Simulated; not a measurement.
**C₂₆H₂₆O₄Si₂: density, localisation and related maps**

The calculation's input:

```
crystal:
  periodic: [false, false, false]
  atoms:
    - {symbol: C, position_ang: [11.597772, 1.355495, -0.050624]}
    - {symbol: Si, position_ang: [10.530467, -0.126120, 0.438114]}
    - {symbol: C, position_ang: [10.765557, -1.551713, -0.780998]}
    - {symbol: C, position_ang: [10.942132, -0.687719, 2.196098]}
    - {symbol: C, position_ang: [8.756812, 0.396536, 0.381389]}
    - {symbol: C, position_ang: [7.570598, 0.748869, 0.344869]}
    - {symbol: C, position_ang: [6.230864, 1.174382, 0.305320]}
    - {symbol: C, position_ang: [5.646932, 2.438325, 0.330550]}
    - {symbol: C, position_ang: [4.242456, 2.246948, 0.264478]}
    - {symbol: C, position_ang: [4.042746, 0.871175, 0.203048]}
    - {symbol: C, position_ang: [2.860581, 0.065919, 0.122875]}
    - {symbol: C, position_ang: [2.653689, -1.307050, 0.061191]}
    - {symbol: C, position_ang: [1.247538, -1.498452, -0.004645]}
    - {symbol: C, position_ang: [0.676857, -0.230681, 0.020538]}
    - {symbol: C, position_ang: [-0.677623, 0.229884, -0.018006]}
    - {symbol: C, position_ang: [-1.248513, 1.497523, 0.008402]}
    - {symbol: C, position_ang: [-2.654616, 1.305968, -0.058303]}
    - {symbol: C, position_ang: [-2.861238, -0.066966, -0.121645]}
    - {symbol: C, position_ang: [-4.043181, -0.872370, -0.203523]}
    - {symbol: C, position_ang: [-4.242544, -2.248079, -0.267270]}
    - {symbol: C, position_ang: [-5.646989, -2.439677, -0.334005]}
    - {symbol: C, position_ang: [-6.231215, -1.175887, -0.307241]}
    - {symbol: C, position_ang: [-7.570913, -0.750114, -0.346364]}
    - {symbol: C, position_ang: [-8.756965, -0.397200, -0.382422]}
    - {symbol: Si, position_ang: [-10.530062, 0.127442, -0.437514]}
    - {symbol: C, position_ang: [-11.604184, -1.427305, -0.394139]}
    - {symbol: C, position_ang: [-10.822583, 1.094016, -2.035999]}
    - {symbol: C, position_ang: [-10.877066, 1.220859, 1.065309]}
    - {symbol: O, position_ang: [-5.239383, -0.217938, -0.227054]}
    - {symbol: O, position_ang: [-1.658417, -0.723407, -0.097149]}
    - {symbol: O, position_ang: [1.657831, 0.722537, 0.098260]}
    - {symbol: O, position_ang: [5.238841, 0.216495, 0.227065]}
    - {symbol: H, position_ang: [11.350016, 1.704863, -1.073260]}
    - {symbol: H, position_ang: [12.672859, 1.080554, -0.031338]}
    - {symbol: H, position_ang: [11.447361, 2.202797, 0.648538]}
    - {symbol: H, position_ang: [10.110754, -2.407651, -0.519949]}
    - {symbol: H, position_ang: [11.817284, -1.906358, -0.767032]}
    - {symbol: H, position_ang: [10.519768, -1.235031, -1.814583]}
    - {symbol: H, position_ang: [10.292253, -1.531585, 2.504488]}
    - {symbol: H, position_ang: [10.797443, 0.138359, 2.921226]}
    - {symbol: H, position_ang: [11.997774, -1.024868, 2.260661]}
    - {symbol: H, position_ang: [6.195027, 3.384259, 0.390210]}
    - {symbol: H, position_ang: [3.456968, 3.008974, 0.261137]}
    - {symbol: H, position_ang: [3.439184, -2.069739, 0.064368]}
    - {symbol: H, position_ang: [0.698712, -2.443850, -0.063707]}
    - {symbol: H, position_ang: [-0.699874, 2.442930, 0.068882]}
    - {symbol: H, position_ang: [-3.440299, 2.068456, -0.061013]}
    - {symbol: H, position_ang: [-3.456773, -3.009818, -0.264976]}
    - {symbol: H, position_ang: [-6.194842, -3.385643, -0.395306]}
    - {symbol: H, position_ang: [-11.424824, -2.009966, 0.531909]}
    - {symbol: H, position_ang: [-11.389827, -2.084077, -1.261355]}
    - {symbol: H, position_ang: [-12.679502, -1.154625, -0.426795]}
    - {symbol: H, position_ang: [-10.615616, 0.464122, -2.924495]}
    - {symbol: H, position_ang: [-11.875043, 1.442033, -2.094313]}
    - {symbol: H, position_ang: [-10.163288, 1.984193, -2.086504]}
    - {symbol: H, position_ang: [-10.702019, 0.666158, 2.009070]}
    - {symbol: H, position_ang: [-10.219104, 2.113428, 1.065558]}
    - {symbol: H, position_ang: [-11.930612, 1.570357, 1.058006]}
basis:
  gaussian: {orbitals: def2-TZVP, fitting: {mean_field: def2-universal-jkfit}, initial_orbitals: start.molden}
hamiltonian: {xc: pbe0, dispersion: d4}
scf: {omitted_lower_state_checks: [starts]}
output: {orbitals: {seedname: orbitals}}
```

Run with:

```sh
dft run in.yaml --threads 2 --pin off --events-out ev --progress --plain --max-ram 32768MiB --backend cuda --devices 0, --max-vram 18GiB
```

Geometry: PBE-D4/def2-SVP.

Computed with RKS PBE0-D4/def2-TZVP.

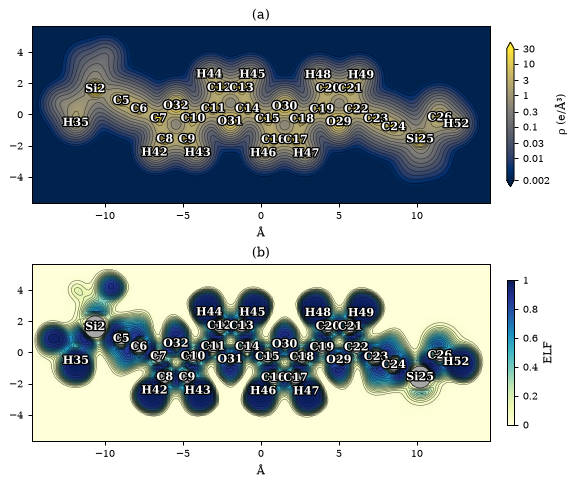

Figure 1. (a) total electron density; (b) ELF on the plane of atoms C7, C8 and H42. Grey discs cover the atomic cores in the ELF map.

Question: Interpret the plot.

Answer:
- Atoms in the plane: Si, C, O and H.
- C–C (1.24 Å): ρ is about 2.8 e/Å³ halfway; the ELF peaks at about 0.80 between the atoms: a short, multiple covalent bond.
- C–O (1.36 Å): ρ is about 2.3 e/Å³ halfway, with its minimum of 1.9 e/Å³ about 0.5 Å from C; the ELF peaks at about 0.85 between the atoms; a shared but strongly polarised pair.
- C–Si (1.85 Å): ρ is about 0.94 e/Å³ halfway; the ELF peaks at about 0.95 between the atoms; a covalent bond.
- C–H (1.09 Å): ρ at the midpoint is about 2 e/Å³; the ELF climbs to about 1 towards the hydrogen, as it does in any bond to H; a covalent bond by its length.
- C–C (1.39 Å): ρ is about 2.2 e/Å³ halfway; the ELF peaks at about 0.95 between the atoms; localised, covalent bonding.
- The ELF also peaks beside O31, O29, O32 and O30, away from the bonds: lone-pair regions.

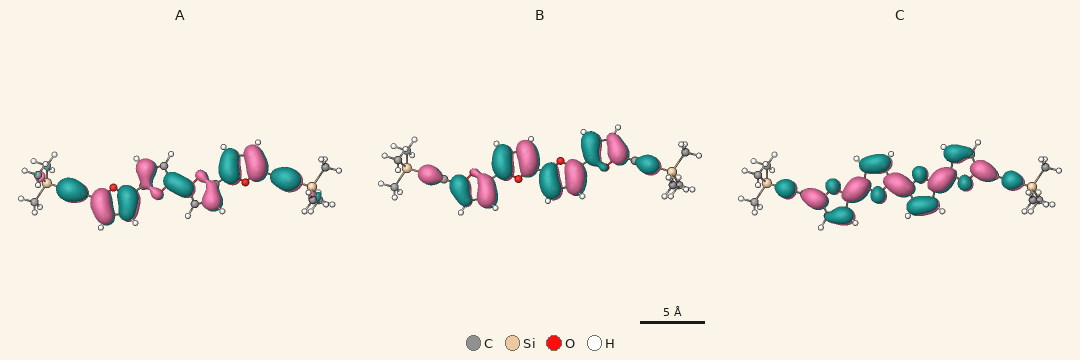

Figure 2. Three frontier orbitals at ±0.06 Å⁻³ᐟ² (teal and pink are the two phases), in no order.

Question: Order the three orbitals by energy and name them.

Answer: A is the HOMO−1 (−6.09 eV). No atom holds more than about 10 % of it (Hirshfeld); by element the shares are C 90 % and O 5 %. B is the HOMO (−5.19 eV). No atom holds more than about 10 % of it (Hirshfeld); by element the shares are C 90 %. C is the LUMO (−2.03 eV). No atom holds more than about 10 % of it (Hirshfeld); by element the shares are C 80 % and O 15 %.

Question: What is the HOMO–LUMO gap?

Answer: 3.16 eV between the orbital energies.

Timing: the PBE0-D4/def2-TZVP single point behind this (58 atoms in its input) took 12 s of wall time on one NVIDIA H100 GPU, with 2 threads of AMD EPYC 7R13. The host and GPU were shared, so the time is rough. The program was a development build.
